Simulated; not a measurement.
```sh
dft run in.yaml --threads 2 --pin off --events-out ev --progress --plain --max-ram 4352MiB
```

```yaml
crystal:
  periodic: [false, false, false]
  atoms:
    - {symbol: O, position_ang: [0.268443, -0.615637, 0.948568]}
    - {symbol: C, position_ang: [0.500527, 0.239152, -0.098219]}
    - {symbol: Na, position_ang: [-1.061278, 2.200481, -0.460044]}
    - {symbol: H, position_ang: [-0.039944, -1.478889, 0.648328]}
    - {symbol: H, position_ang: [0.332253, -0.345107, -1.038634]}
basis:
  gaussian: {orbitals: "def2-TZVPPD.json"}
total_charge: -1
hamiltonian: {xc: pbe, dispersion: d4}
```

Describe the molecule in this file.

The species is CH2NaO(-). SMILES: `O[CH-][Na]`. The point group is C1. Coordination: 1 O bent; 1 C trigonal pyramidal.

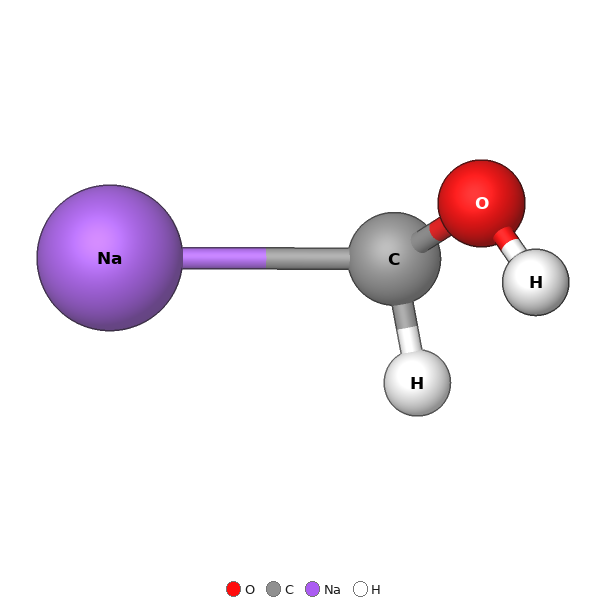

Timing: the PBE-D4/def2-TZVPPD run behind this (5 atoms in its input) took 5 s of wall time on 2 threads of Intel Xeon Platinum 8259CL. The host was shared, and the program was a development build.
